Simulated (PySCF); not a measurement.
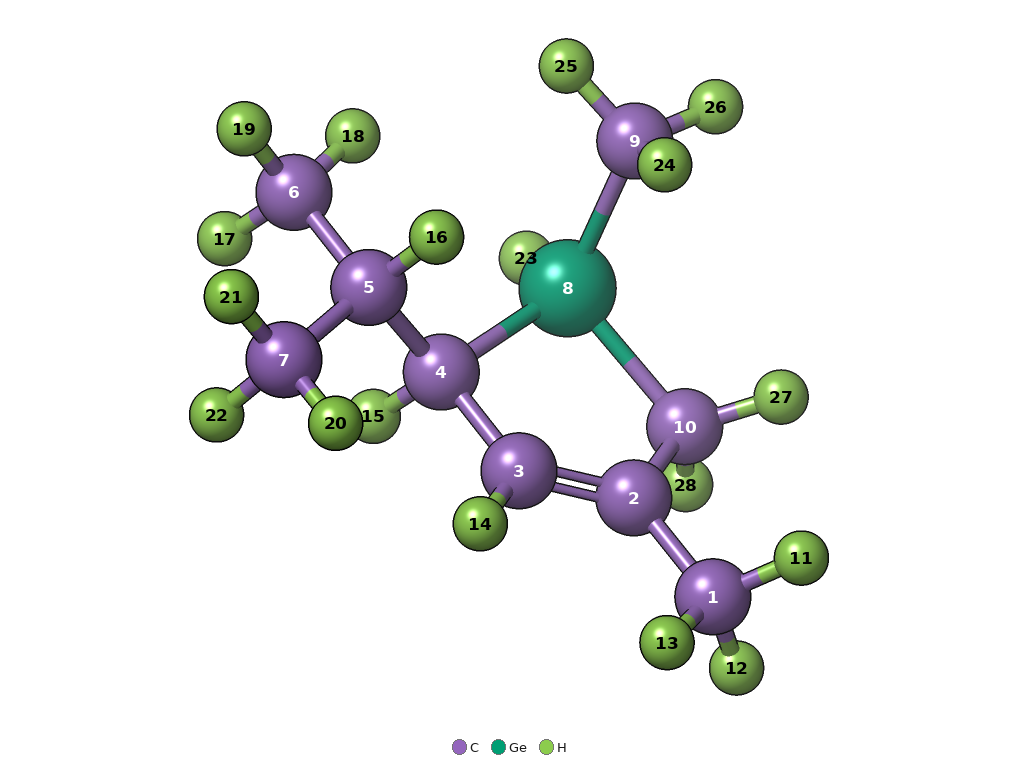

Numbered structure. The computed structure is the end point of a PBE0-D3(BJ)/def2-SVP optimisation. No frequency run is at hand to confirm it as a minimum.

Which atoms are bonded, and how long are the bonds? Leave out bonds to hydrogen.

```tsv
bond	length (Å)
C1–C2	1.496
C2–C3	1.347
C2–C10	1.510
C3–C4	1.506
C4–C5	1.537
C4–Ge8	1.984
C5–C6	1.525
C5–C7	1.527
Ge8–C9	1.954
Ge8–C10	1.966
```

Cost: the PBE0-D3(BJ)/def2-SVP geometry optimisation behind this (28 atoms in its input) needed 9.5 min of wall time on one thread of AMD EPYC, with a peak memory of 1.1 GiB. The host was shared with other jobs.
